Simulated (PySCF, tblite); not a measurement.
# C4H5NOSi: geometry, infrared bands and NMR shifts

What infrared bands and NMR shifts should C4H5NOSi (`C=C(C#N)C(=O)[SiH3]`) show?

The runs use tblite 0.8.0 and PySCF 2.14.0, with density-fitted response routines of our own; the level of theory stands in each step. All values are computed, except where a source is named. Atoms are numbered from 0 throughout.

## 1. The starting structure

12 atoms, charge 0, multiplicity 1; geometry from: force field or distance geometry start.

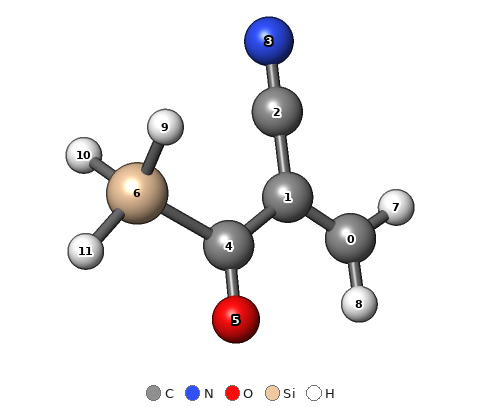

As it starts; carbon grey, nitrogen blue, oxygen red, silicon light orange, hydrogen white, atoms numbered.

## 2. Geometry optimisation with GFN2-xTB

Job settings and geometry (Å):

```
{"job": {"kind": "relax", "xc": "GFN2-xTB", "basis": "xTB"}, "charge": 0, "multiplicity": 1}
C     -1.423100    -0.385300     1.627000
C     -0.579300     0.145800     0.724700
C     -0.260700     1.527300     0.758200
N     -0.012700     2.669200     0.750400
C      0.034800    -0.784800    -0.258200
O     -0.216700    -1.985100    -0.304800
Si     1.252900    -0.139800    -1.565900
H     -1.907800     0.234500     2.389300
H     -1.673100    -1.445000     1.630900
H      0.606200     0.899300    -2.402700
H      2.430600     0.477200    -0.906400
H      1.750000    -1.214000    -2.468600
```

Command:

```
> OMP_NUM_THREADS=1 python probes_run.py task.json out
```

This one command runs all jobs of the session in turn.

Log:

```text
step      E/eV     max force
  0    -536.66475    2.685
  1    -536.57098    8.374
  2    -536.77739    0.892
  3    -536.79452    0.872
  4    -536.81047    0.319
  5    -536.81758    0.203
  6    -536.82062    0.165
  7    -536.82266    0.151
  8    -536.82414    0.129
  9    -536.82595    0.158
 10    -536.82806    0.157
 11    -536.83034    0.123
 12    -536.83205    0.082
 13    -536.83296    0.079
 14    -536.83345    0.058
 15    -536.83384    0.049
 16    -536.83421    0.048
 17    -536.83465    0.066
 18    -536.83527    0.085
 19    -536.83614    0.121
 20    -536.83703    0.112
 21    -536.83760    0.064
 22    -536.83790    0.046
 23    -536.83814    0.055
 24    -536.83851    0.059
 25    -536.83892    0.066
 26    -536.83922    0.050
 27    -536.83939    0.039
 28    -536.83951    0.039
 29    -536.83965    0.036
 30    -536.83978    0.034
 31    -536.83985    0.028
 32    -536.83989    0.020
 33    -536.83993    0.018
 34    -536.83996    0.013
 35    -536.83998    0.013
 36    -536.83999    0.014
 37    -536.84001    0.014
 38    -536.84003    0.016
 39    -536.84006    0.015
 40    -536.84009    0.010
```

Relaxation path: (not every step is listed) (the energy doesn't fall at every step)

| step | energy from step 0 (eV) | largest force (eV/Å) |
| --- | --- | --- |
| 0 | 0.0000 | 2.6853 |
| 1 | 0.0938 | 8.3740 |
| 2 | -0.1126 | 0.8920 |
| 3 | -0.1298 | 0.8724 |
| 4 | -0.1457 | 0.3194 |
| 5 | -0.1528 | 0.2027 |
| 6 | -0.1559 | 0.1650 |
| 7 | -0.1579 | 0.1512 |
| 8 | -0.1594 | 0.1293 |
| 10 | -0.1633 | 0.1573 |
| 12 | -0.1673 | 0.0818 |
| 14 | -0.1687 | 0.0579 |
| 16 | -0.1695 | 0.0484 |
| 18 | -0.1705 | 0.0847 |
| 20 | -0.1723 | 0.1118 |
| 22 | -0.1731 | 0.0461 |
| 24 | -0.1738 | 0.0590 |
| 26 | -0.1745 | 0.0505 |
| 28 | -0.1748 | 0.0394 |
| 30 | -0.1750 | 0.0341 |
| 32 | -0.1751 | 0.0199 |
| 34 | -0.1752 | 0.0130 |
| 35 | -0.1752 | 0.0131 |
| 36 | -0.1752 | 0.0140 |
| 37 | -0.1753 | 0.0142 |
| 38 | -0.1753 | 0.0160 |
| 39 | -0.1753 | 0.0150 |
| 40 | -0.1753 | 0.0099 |

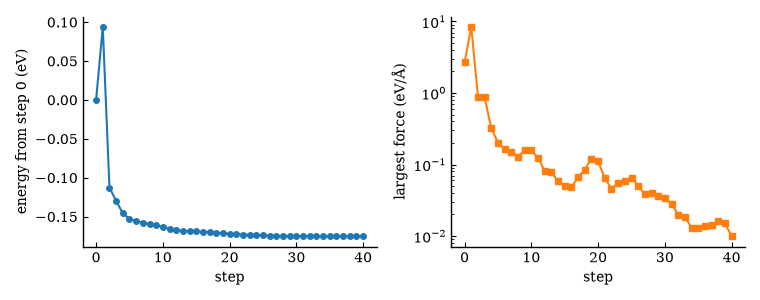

Energy and force, step by step.

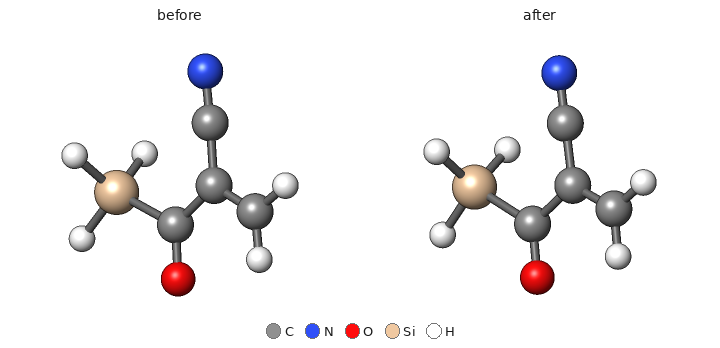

Before and after, at one scale.

Close pairs (by a distance rule), those that changed most:

```csv
bond,before (Å),after (Å),change (Å)
Si6–H11,1.489,1.457,-0.032
C4–Si6,1.900,1.926,+0.026
Si6–H10,1.484,1.461,-0.023
C2–N3,1.169,1.147,-0.022
Si6–H9,1.483,1.461,-0.021
C0–H7,1.096,1.077,-0.018
C1–C4,1.486,1.503,+0.017
C4–O5,1.227,1.211,-0.016
```

The end geometry stands in the next job.

## 3. Infrared spectrum with GFN2-xTB

Job settings and geometry (Å):

```
{"job": {"kind": "ir", "xc": "GFN2-xTB", "basis": "xTB"}, "charge": 0, "multiplicity": 1}
C     -1.429355    -0.372785     1.635086
C     -0.573229     0.097874     0.722354
C     -0.219291     1.465502     0.673013
N      0.067964     2.574951     0.634107
C      0.049505    -0.816874    -0.294556
O     -0.227977    -1.996143    -0.291247
Si     1.278557    -0.070876    -1.576678
H     -1.893513     0.254177     2.377901
H     -1.672469    -1.423795     1.636731
H      0.535119     0.945002    -2.318588
H      2.370828     0.519814    -0.806402
H      1.715060    -1.177534    -2.417747
```

Log:

```text
mode    cm-1     km/mol
  1     -18.8      9.75
  2     105.4      0.04
  3     116.7     10.94
  4     211.8      4.12
  5     216.2      6.36
  6     291.6      6.55
  7     346.6      3.14
  8     399.1     22.55
  9     487.8     34.71
 10     504.2     17.77
 11     570.1     39.49
 12     601.9      0.54
 13     654.8     15.28
 14     699.8     11.94
 15     751.5    166.61
 16     763.7    142.52
 17     768.0    354.31
 18     895.8      4.08
 19     927.5     20.62
 20     994.2     46.92
 21    1208.7     22.86
 22    1368.0      7.39
 23    1618.4     45.88
 24    1706.4    175.97
 25    2291.1     85.35
 26    2296.0    350.52
 27    2336.3    262.65
 28    2366.8    142.31
 29    3093.9      1.81
 30    3130.1      7.36
```

Which atoms move in the most intense modes:

| cm⁻¹ | km/mol | atoms |
| --- | --- | --- |
| 752 | 166.6 | H9 45 %, H10 45 % |
| 764 | 142.5 | H11 56 %, H9 20 %, H10 20 % |
| 768 | 354.3 | H10 31 %, H9 30 %, H11 29 % |
| 1706 | 176.0 | C4 54 %, O5 38 % |
| 2291 | 85.3 | H10 53 %, H9 45 % |
| 2296 | 350.5 | H9 52 %, H10 44 % |
| 2336 | 262.6 | H11 96 % |
| 2367 | 142.3 | C2 60 %, N3 39 % |

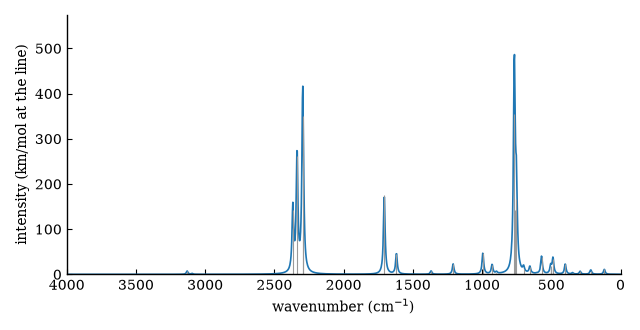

The infrared spectrum from these modes, unscaled. Lines are broadened to a width of 14 cm⁻¹ (Lorentzian).

## 4. NMR shieldings: PBE0/pcSseg-1

Settings changed since step 3:

```diff
@@ -1,2 +1,2 @@
-{"job": {"kind": "ir", "xc": "GFN2-xTB", "basis": "xTB"}, "charge": 0, "multiplicity": 1}
+{"job": {"kind": "nmr", "xc": "PBE0", "basis": "pcSseg-1"}, "charge": 0, "multiplicity": 1}
 C     -1.429355    -0.372785     1.635086
```

Level: GIAO PBE0/pcSseg-1 NMR shielding, non-relativistic, gas phase.

Log:

```text
coarse grid: 11216 points
cycle   1  E = -574.1455236671  dE =  9.768e-01  |g| = 8.244e-01  |ddm| = 3.406e+00
cycle   2  E = -573.4696764952  dE =  6.758e-01  |g| = 1.990e+00  |ddm| = 3.469e+00
cycle   3  E = -574.2857815300  dE = -8.161e-01  |g| = 8.887e-02  |ddm| = 2.759e+00
cycle   4  E = -574.2867102282  dE = -9.287e-04  |g| = 6.897e-02  |ddm| = 1.527e-01
cycle   5  E = -574.2876418090  dE = -9.316e-04  |g| = 3.331e-02  |ddm| = 7.631e-02
cycle   6  E = -574.2878644976  dE = -2.227e-04  |g| = 6.478e-03  |ddm| = 2.973e-02
cycle   7  E = -574.2878718712  dE = -7.374e-06  |g| = 2.732e-03  |ddm| = 6.256e-03
final grid: 105824 points
cycle   8  E = -574.3387057344  dE =  5.188e-06  |g| = 1.349e-02  |ddm| = 2.462e-02
cycle   9  E = -574.3385834586  dE =  1.223e-04  |g| = 2.874e-02  |ddm| = 3.820e-02
cycle  10  E = -574.3387402744  dE = -1.568e-04  |g| = 1.412e-03  |ddm| = 2.692e-02
cycle  11  E = -574.3387406343  dE = -3.599e-07  |g| = 5.458e-04  |ddm| = 1.447e-03
cycle  12  E = -574.3387406906  dE = -5.628e-08  |g| = 1.797e-04  |ddm| = 4.856e-04
cycle  13  E = -574.3387406981  dE = -7.551e-09  |g| = 3.291e-05  |ddm| = 1.967e-04
cycle  14  E = -574.3387406984  dE = -2.722e-10  |g| = 8.071e-06  |ddm| = 3.951e-05
converged SCF energy = -574.3387406984

GIAO shielding tensors (ppm)
atom      isotropic    diamagn.    paramagn.     s11        s22        s33       span
  0 C       39.679     248.460    -208.781    -77.058     16.888    179.207    256.265
  1 C       59.468     262.807    -203.339    -48.495     85.891    141.009    189.504
  2 C       63.057     261.248    -198.191    -54.294    -43.145    286.610    340.904
  3 N      -60.860     341.262    -402.123   -223.417   -189.644    230.480    453.896
  4 C      -38.918     247.675    -286.593   -153.342    -63.963    100.550    253.891
  5 O     -481.454     399.886    -881.340  -1357.709   -479.556    392.903   1750.612
  6 Si     425.989     880.394    -454.406    384.137    439.411    454.418     70.281
  7 H       25.181      28.154      -2.973     21.867     24.922     28.755      6.888
  8 H       24.520      29.914      -5.393     22.135     23.491     27.934      5.799
  9 H       27.011      29.387      -2.376     23.662     26.945     30.426      6.764
 10 H       27.012      29.390      -2.378     23.664     26.947     30.425      6.761
 11 H       27.844      28.820      -0.977     24.654     26.119     32.758      8.104
```

Wall time 39 s (1 thread of Arm Neoverse N1, shared host); peak memory 0.72 GiB.

Shifts follow as δ = σ(reference) − σ, with reference shieldings (ppm) from runs at the same level and on the same kind of geometry: 1H TMS 31.72, 13C TMS 186.9, 29Si TMS 349.2, 15N NH3 267.7, 17O H2O 336.1. The references are single molecules in the gas phase, so shifts against H2O, NH3 or PH3 are not on the usual liquid scales. Atoms listed in one row are averaged.

```csv
atoms,environment,σ (ppm),δ (ppm),δ scaled to CDCl3
C4,carbonyl carbon,-38.9,225.8,218.5
C0,β carbon of a C=C–C=O unit,39.7,147.2,141.8
C1,α carbon of a C=C–C=O unit,59.5,127.5,122.5
C2,nitrile carbon,63.1,123.9,119.0
H8,hydrogen on a β carbon of a C=C–C=O unit,24.52,7.20,6.89
H7,hydrogen on a β carbon of a C=C–C=O unit,25.18,6.54,6.27
"H9, H10, H11",hydrogen on a silicon bonded to C,27.29,4.43,–
N3,nitrile nitrogen,-60.9,328.6,–
O5,carbonyl oxygen,-481.5,817.5,–
Si6,"silicon bonded to C, 3 H",426.0,-76.8,–
```

The scaled column applies a straight-line fit of computed shieldings to shifts measured in CDCl3 (root-mean-square error 0.16 ppm for H, 1.9 ppm for C).

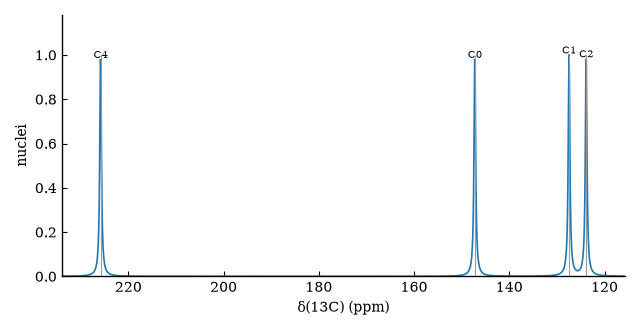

13C lines at the computed shifts, without couplings. Lines are broadened to a width of 0.41 ppm (Lorentzian).

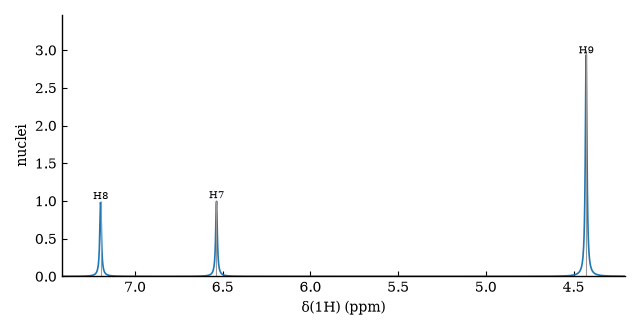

1H lines at the computed shifts, without couplings. Lines are broadened to a width of 0.01 ppm (Lorentzian).

Charges from the same density, by scheme (e):

| atoms | Mulliken | IAO | Hirshfeld | ESP fit |
| --- | --- | --- | --- | --- |
| C0 | 0.08 | -0.20 | -0.02 | -0.22 |
| C1 | -0.37 | -0.10 | -0.01 | -0.13 |
| C2 | 0.12 | 0.13 | 0.08 | 0.34 |
| N3 | -0.22 | -0.22 | -0.20 | -0.43 |
| C4 | 0.11 | 0.13 | 0.08 | 0.35 |
| O5 | -0.33 | -0.38 | -0.20 | -0.41 |
| Si6 | 0.50 | 0.55 | 0.31 | 0.34 |

Mulliken charges:

```
atom  value (e)
  C0       0.08
  C1      -0.37
  C2       0.12
  N3      -0.22
  C4       0.11
  O5      -0.33
 Si6       0.50
  H7       0.14
  H8       0.14
  H9      -0.05
 H10      -0.05
 H11      -0.06
```

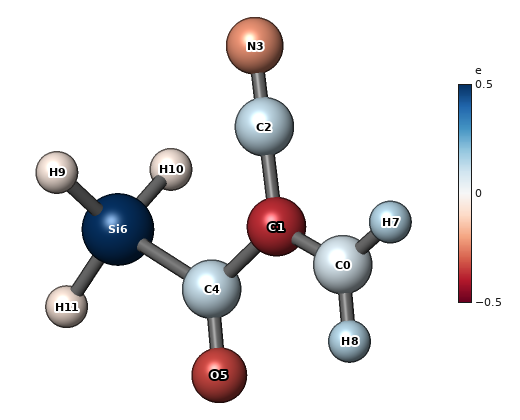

Mulliken charges, as colours on the atoms.

Mayer bond orders: C0–C1 1.88, C1–C2 1.00, C2–N3 2.98, C1–C4 0.88, C4–O5 1.96, C4–Si6 0.84.

The fields below are evaluated on a grid from the run's orbitals.

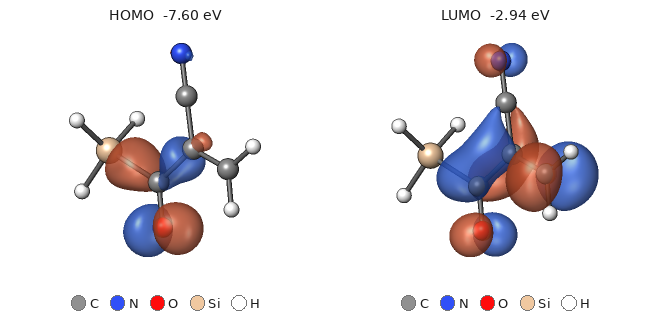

Frontier orbitals at PBE0/pcSseg-1; each surface holds 70 % of the orbital's density, blue and red mark the sign.

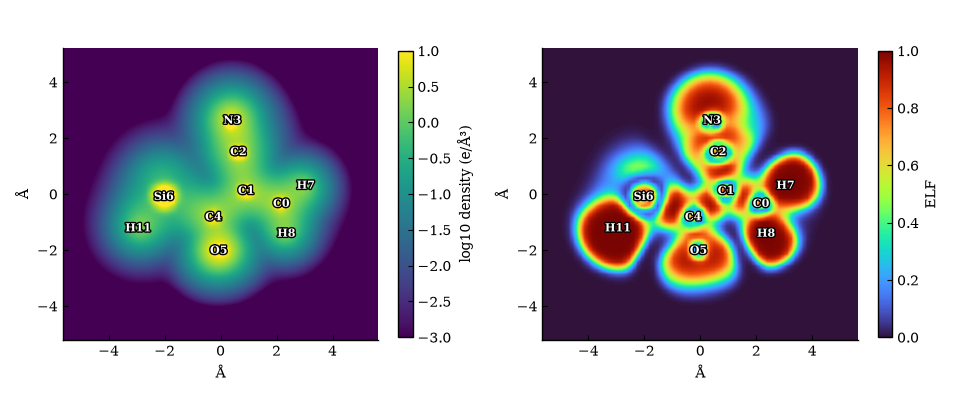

Density (left) and ELF (right) in a plane through or near 10 of the atoms.

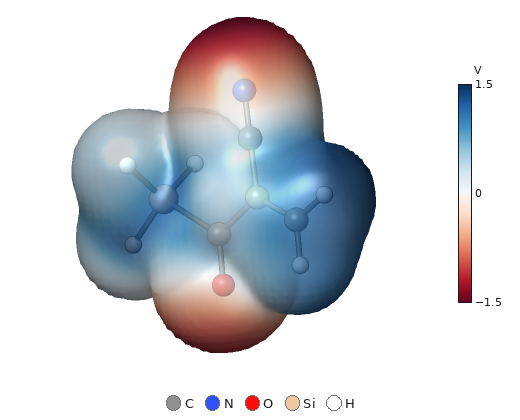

The potential that a unit positive charge feels on the 0.002 e/bohr³ surface, from -1.50 V near N3 to 1.49 V near H7.

## 5. Outcome

| quantity | value |
| --- | --- |
| strongest single infrared mode (GFN2-xTB) | 768 cm⁻¹, 354 km/mol |
| zero-point energy (GFN2-xTB) | 45.4 kcal/mol |
| 13C shifts against TMS (PBE0/pcSseg-1) | 225.8, 147.2, 127.5, 123.9 ppm |
| 1H shifts against TMS (PBE0/pcSseg-1) | 7.20, 6.54, 4.43 ppm |
| 15N shifts against NH3 (PBE0/pcSseg-1) | 328.6 ppm |
| 17O shifts against H2O (PBE0/pcSseg-1) | 817.5 ppm |
| 29Si shifts against TMS (PBE0/pcSseg-1) | -76.8 ppm |
| surface potential, least and greatest | -1.50 V and 1.49 V |

In words: The optimisation took 40 steps and gained 0.175 eV; among the bonded pairs, Si6–H11 changed most, from 1.489 to 1.457 Å. The lowest mode is slightly imaginary (19i cm⁻¹), a soft motion within the noise of the Hessian, so the minimum is not strictly shown. The strongest single mode, at 768 cm⁻¹, has its largest shares on H10, H9 and H11 (the list is cut at 3 atoms). Unscaled tight-binding wavenumbers are off by several per cent, some by more. Its intensities can rank the bands wrongly. At PBE0/pcSseg-1: Shielding is most anisotropic at O5 (span 1751 ppm, paramagnetic term -881 ppm). At PBE0/pcSseg-1, counted by nearest atom on the grid, the HOMO lies on O5 54 %; C4 14 %, the LUMO on C0 27 %; C4 19 %.
